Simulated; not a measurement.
**Single-point calculation of C2H4FGa (charge +1)**

C2H4FGa, charge +1, multiplicity 2, computed with wB97M-V/cc-pVDZ, UKS.

The run did not end well. The geometry is that of the parent species in another charge or spin state. The geometry comes from this level: PBE0-D4/def2-TZVP.

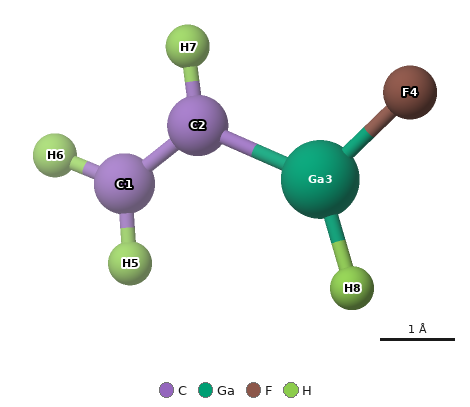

Figure 1. The structure as given in the input (ball-and-stick view, seen at a tilt; atoms are numbered from 1 in the order of the input). Sticks mark near contacts. Bond lengths as drawn: C–C 1.33 Å, C–Ga 1.94 Å, C–H 1.09 Å, F–Ga 1.76 Å and Ga–H 1.56 Å.

**Input**
```yaml
crystal:
  periodic: [false, false, false]
  atoms:
    - symbol: C
      position_ang: [-0.837100, 1.175400, 0.060900]
    - symbol: C
      position_ang: [0.342600, 0.569500, -0.065000]
    - symbol: Ga
      position_ang: [0.481700, -1.360200, -0.007600]
    - symbol: F
      position_ang: [2.110500, -2.006100, -0.199600]
    - symbol: H
      position_ang: [-1.762100, 0.620500, 0.200100]
    - symbol: H
      position_ang: [-0.941100, 2.257800, 0.031600]
    - symbol: H
      position_ang: [1.232300, 1.179600, -0.202300]
    - symbol: H
      position_ang: [-0.626900, -2.436700, 0.182000]
basis:
  gaussian:
    orbitals: cc-pVDZ
output: {orbitals: {seedname: orbitals}}
magnetization:
  spin_polarized: true
  initial_magnetization: 1
accuracy: high
total_charge: 1
hamiltonian:
  xc: {name: wB97M-V}
```

Machine: 1 thread of Arm Neoverse V1, 24 GiB of memory available, shared host.

Launch command:
```bash
dft run molecule.yaml --threads 1 --pin off --max-ram 3480MiB --events-out events.jsonl --progress --plain --runs-dir runs
```

**Log**
```
Functional definition: wB97M-V
  name "wB97M-V"
  parameter omega = 0.3/bohr
  parameter cx = 0.15
  parameter cx01 = 1.007
  parameter cx10 = 0.259
  parameter css00 = 0.443
  parameter css04 = -1.437
  parameter css10 = -4.535
  parameter css20 = -3.390
  parameter css43 = 4.278
  parameter cos00 = 1.000
  parameter cos10 = 1.358
  parameter cos20 = 2.924
  parameter cos21 = -8.812
  parameter cos60 = -1.390
  parameter cos61 = 9.142
  parameter b = 6.0
  parameter c = 0.01
  gx(w, u) = 1 - cx + cx01*u + cx10*w
  gss(w, u) = css00 + css04*u^4 + css10*w + css20*w^2 + css43*w^4*u^3
  gos(w, u) = cos00 + cos10*w + (cos20 + cos21*u)*w^2 + (cos60 + cos61*u)*w^6
  exchange = spin_sum(e_x_unif_sr(omega)*gx(b97_w, b97_u_x)) + cx*exact_x_sr(omega) + exact_x_lr(omega)
  correlation = spin_sum(e_c_pw_mod_same_spin*gss(b97_w, b97_u_same))
      + integral(e_c_pw_mod_opposite_spin*gos(b97_w_opposite, b97_u_opposite)) + vv10(b, c)
2036 factors; integrals over basis functions are off by at most 4.6e-9 eV
375 factors; integrals over basis functions are off by at most 2.3e-9 eV
mean field evaluation 1: about -57207.6490 eV, gradient 5.0e1 eV
mean field evaluation 2: about -57184.8181 eV, gradient 9.6e1 eV
mean field evaluation 4: about -57217.9974 eV, gradient 3.3e0 eV
mean field evaluation 8: about -57218.1572 eV, gradient 5.8e-1 eV
mean field evaluation 16: about -57218.1635 eV, gradient 8.6e-3 eV
mean field evaluation 32: about -57218.1933 eV, gradient 8.5e-1 eV
```

**What the run reported**

```csv
quantity,value
outcome,stopped at the time limit
wall time,7.3 min
peak memory,1.1 GiB
```

**What went wrong**

The run was cut off by its time limit, so the output is incomplete.
